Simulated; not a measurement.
# States layer by layer in five layers of Mg₂Ge(111)

The density of states of five layers of Mg₂Ge(111), projected onto the atoms of each layer (PBE, 12 × 12 k-points in the plane). Symbols along the top name the layers, the dashed line is the valence edge. The brightest or darkest 1 % of values share one colour.

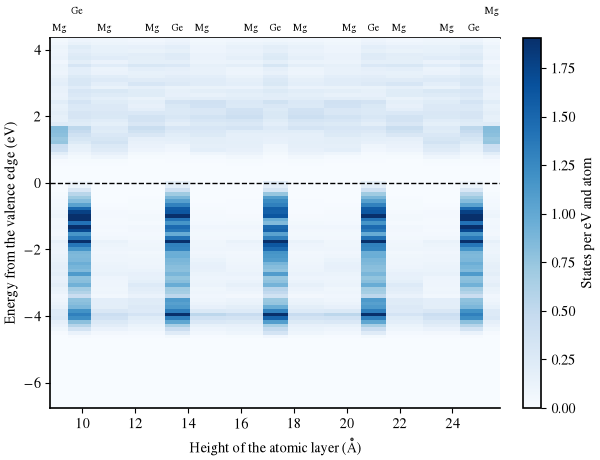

On this mesh of k-points the gap is 0.37 eV, and no layer has states in it. In the top 1 eV of the valence band five of the Ge layers have the most states per atom (0.99 per eV), in the lowest 1 eV of the conduction band the Mg layers at 9.1 and 25.5 Å (0.27). Only some of the empty bands were computed, so the map stops below the last of them and may lack states near its top.

Measured cost: 4 min on 4 threads of Arm Neoverse V1, shared host (relaxation of atoms and DOS, PBE, Mg2Ge, 15 atoms, k-mesh 12×12×1, cutoff 420 eV).
